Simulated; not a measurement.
# Simulated STM of Pd(111)-(2x2)-Ag, hcp site, part 3 of 3

Aim: Tersoff-Hamann images and vacuum spectra of Pd(111)-(2x2)-Ag, hcp site.

Plane-wave DFT, PBE, built-in PAW (the session's first sound run).

So far, work function, upper face (eV): step 2 (relaxation) 3.89; step 3 (band densities for the images) 3.88.

### 5. The same run with other settings: kpoints.mp_grid.grid = [15, 15, 1]

Level of this step: plane-wave DFT, PBE, built-in PAW; Tersoff-Hamann images.

Another changed input: it repeats the earlier run that gave the images with kpoints.mp_grid.grid from [12, 12, 1] to [15, 15, 1]; its output block differs too.

Contents of input.yaml:

```yaml
crystal:
  lattice:
    - [5.5012907576, 0.0, 0.0]
    - [2.7506453788, 4.7642575497, 0.0]
    - [0.0, 0.0, 26.1597031024]
  atoms:
    - { symbol: Pd, position: [0.0, 0.0, 0.3249272351] }
    - { symbol: Pd, position: [0.0, 0.5, 0.3249272351] }
    - { symbol: Pd, position: [0.5, 0.0, 0.3249272351] }
    - { symbol: Pd, position: [0.5, 0.5, 0.3249272351] }
    - { symbol: Pd, position: [0.1666666667, 0.1666666667, 0.4107803711] }
    - { symbol: Pd, position: [0.1666666667, 0.6666666667, 0.4107803711] }
    - { symbol: Pd, position: [0.6666666667, 0.1666666667, 0.4107803711] }
    - { symbol: Pd, position: [0.6666666667, 0.6666666667, 0.4107803711] }
    - { symbol: Pd, position: [0.3333333333, 0.3333333333, 0.4986382454] }
    - { symbol: Pd, position: [0.3327784414, 0.8336107793, 0.4987530603] }
    - { symbol: Pd, position: [0.8336107793, 0.3327784414, 0.4987530603] }
    - { symbol: Pd, position: [0.8336107793, 0.8336107793, 0.4987530603] }
    - { symbol: Pd, position: [0.0, 0.0, 0.5883379256] }
    - { symbol: Pd, position: [-0.0044944185, 0.5022472093, 0.5866923001] }
    - { symbol: Pd, position: [0.5022472093, -0.0044944185, 0.5866923001] }
    - { symbol: Pd, position: [0.5022472093, 0.5022472093, 0.5866923001] }
    - { symbol: Ag, position: [0.3333333333, 0.3333333333, 0.6704290225] }
kpoints:
  mp_grid: { grid: [15, 15, 1] }
hamiltonian:
  xc: pbe
scf:
  occupations: { method: fermi_dirac, width: 0.05 }
  convergence: { dr2_threshold: 1.0e-09 }
  n_extra_bands: 33
efield:
  axis: 3
  dipole_correction: true
  ramp_position: 0.97
  ramp_width: 0.06
output:
  band_densities: [{ e_range: [-0.5, 0] }, { e_range: [0, 0.5] }]
  write_potential: true
  write_density: true
  volumetric_format: npy
```

Run with:

```
> dft run input.yaml --threads 4 --pin off --max-ram 12288MiB --backend cpu --events-out ev --progress --plain --runs-dir out
```

Numbers of over 12 decimals in the logs are rounded to 6 here.

Log:

```text
[...]
Crystal: 17 atoms, lattice volume = 685.634 Å³
Basis set: ecut = 420 eV, 13365 PW (Γ)
Bands: 187, of which v1, the nominal top of the filled ones, is band 154 counted from 1 (153 counted from 0)
Symmetry: 6 space group operations
[...]
k-points: 27 of 225 (time reversal used)
[...]
SCF iter   1: F=—  HF=-119151.723449 eV  |F-HF|=—  |Δ(HF+E_count)|=         —  Δρ=1.02e-2  dr2=5.29e0  ethr=1.77e-3  p=0.235 e·Å  D=6.19e-2 V/Å  ΔV_dip=-1.62 eV  dr2_dipole=6.84e-3  V_vac-E_F(+/−)=3.29/4.91 eV  ⟨swp⟩=7.4  Hψ=20944  notcnv=0  defer=321
[...]
SCF iter  16: F=-119151.580529 eV  HF=-119151.580529 eV  |F-HF|=1.75e-10  |Δ(HF+E_count)|=  1.16e-10  Δρ=7.79e-8  dr2=9.00e-11  ethr=1.00e-12  p=0.201 e·Å  D=5.29e-2 V/Å  ΔV_dip=-1.38 eV  dr2_dipole=4.80e-12  V_vac-E_F(+/−)=3.87/5.26 eV  ⟨swp⟩=14.9  Hψ=17271  notcnv=0
SCF 1 converged in 16 iterations: F = -119151.580529 eV  dr2 = 9.00e-11
[...]
SCF converged after 16 iterations
Free energy (F): -119151.580529 eV
[...]
Internal energy: -119151.285719 eV  (E = F + TS)
E sigma→0 (E₀):  -119151.433124 eV
Entropy (-TS):   -0.294810 eV (-17.342 meV/atom)
Fermi energy:    4.340621 eV
Dipole field:    D = 0.052933 V/Å  (p = 0.200568 e·Å, saw-weighted, corrected)
Work function:   Φ+ = 3.8725 eV   Φ− = 5.2572 eV
[...]
--- Band table (eV; the first three rows and the last of 27) ---
  k-point 0: bands = [... 150 lower, 4.5074, 4.6344, 4.6555, 4.6555, 4.6822, 4.6845, 4.6845, 5.3099, ... 29 higher]
  k-point 1: bands = [... 150 lower, 4.4797, 4.5807, 4.5990, 4.6187, 4.6272, 4.6278, 4.6508, 5.4511, ... 29 higher]
  k-point 2: bands = [... 150 lower, 4.4356, 4.4404, 4.4829, 4.5166, 4.5491, 4.5548, 4.5618, 5.4377, ... 29 higher]
  k-point 26: bands = [... 150 lower, 4.1119, 4.1155, 4.1186, 4.1211, 4.1707, 4.1749, 4.1761, 4.2360, ... 29 higher]
--- Band densities, each state counted as filled ---
  window                                       electrons  max residual (eV)  cut levels
  e_range: [-0.5, 0]                           21.200000             3.6e-6           0
  e_range: [0, 0.5]                             7.520000             5.7e-5           0
```

The job ended after 2.5 min (4 threads of Arm Neoverse V2, shared host; peak memory 4.9 GiB; 10 min of CPU time).

This step gave:

```
energy at zero smearing   : -119151.4331 eV
work function, upper face : 3.872 eV
work function, lower face : 5.257 eV
decay constant at -0.5 V  : 1.076 Å⁻¹
decay constant at +0.5 V  : 1.042 Å⁻¹
```

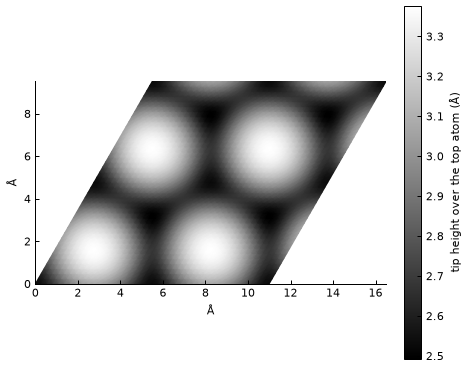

Tip height over the top atom over a1 and a2. Constant current at the density 4.194e-05 e/Å^3, sample bias -0.5 V. The cell is repeated, with its origin at the lower left corner.

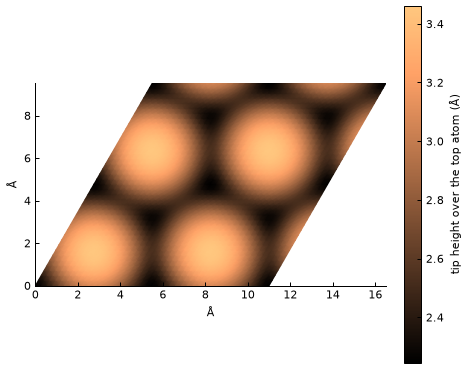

Tip height over the top atom over a1 and a2. Constant current at the density 1.022e-04 e/Å^3, sample bias +0.5 V. The cell is repeated, with its origin at the lower left corner.

| quantity | this run | earlier run | difference |
| --- | --- | --- | --- |
| work function, upper face (eV) | 3.872 | 3.876 | -0.0032 |
| work function, lower face (eV) | 5.257 | 5.261 | -0.0035 |
| dipole along the normal (e·Å) | 0.2006 | 0.2006 | -5.4e-5 |
| decay constant at -0.5 V (Å⁻¹) | 1.076 | 1.067 | 0.0090 |
| corrugation at -0.5 V, setpoint from 3 Å (Å) | 0.8929 | 0.8705 | 0.022 |
| decay constant at +0.5 V (Å⁻¹) | 1.042 | 1.025 | 0.017 |
| corrugation at +0.5 V, setpoint from 3 Å (Å) | 1.219 | 1.203 | 0.016 |

What moves beyond 0.01 in its unit (for the dipole 0.5 % and 5e-5 e·Å, for corrugations under 0.1 Å a tenth of their size): corrugation at -0.5 V, setpoint from 3 Å (+0.0223 Å), decay constant at +0.5 V (+0.0167 Å⁻¹) and corrugation at +0.5 V, setpoint from 3 Å (+0.0165 Å).

### 6. Results

* work function: 3.88 eV
* filled states, sample bias -0.1 V, setpoint the mean density at 3 Å: corrugation 0.78 Å, highest over Ag
* filled states, sample bias -0.1 V, setpoint the mean density at 5 Å: corrugation 0.26 Å, highest over Ag
* filled states, sample bias -0.5 V, setpoint the mean density at 3 Å: corrugation 0.87 Å, highest over Ag
* filled states, sample bias -0.5 V, setpoint the mean density at 5 Å: corrugation 0.32 Å, highest over Ag
* filled states, sample bias -1 V, setpoint the mean density at 3 Å: corrugation 0.92 Å, highest over Ag
* filled states, sample bias -1 V, setpoint the mean density at 5 Å: corrugation 0.35 Å, highest over Ag
* empty states, sample bias +0.1 V, setpoint the mean density at 3 Å: corrugation 1.0 Å, highest over Ag
* empty states, sample bias +0.1 V, setpoint the mean density at 5 Å: corrugation 0.48 Å, highest over Ag
* empty states, sample bias +0.5 V, setpoint the mean density at 3 Å: corrugation 1.2 Å, highest over Ag
* empty states, sample bias +0.5 V, setpoint the mean density at 5 Å: corrugation 0.48 Å, highest over Ag
* empty states, sample bias +1 V, setpoint the mean density at 3 Å: corrugation 1.2 Å, highest over Ag
* empty states, sample bias +1 V, setpoint the mean density at 5 Å: corrugation 0.45 Å, highest over Ag

The bright spots lie over Ag in the filled states and over Ag in the empty states, with corrugations from 0.26 to 1.2 Å. Between 3 and 5 Å the density falls as exp(−2κz) with κ from 0.98 to 1.10 Å⁻¹, so the current drops by a factor of 7.1 to 9.1 per ångström. Windows of 0.1 eV or less hold few states of the mesh, so their images are sensitive to sampling. The Tersoff-Hamann model takes an s-wave tip and leaves out forces between tip and sample. The in-plane cell was held at the value typed in, not relaxed. Spin-orbit coupling is left out, which matters for the bands of elements this heavy.

[Logs are printed without paths, hosts, clocks, repeated set-up lines and the standing remarks that a program may print on its own settings, such as how far it seeks lower states.]

[Hosts, paths, dates, database ids (printed as entryN), source tags and the programs' standing remarks are cut or masked in the printed files.]
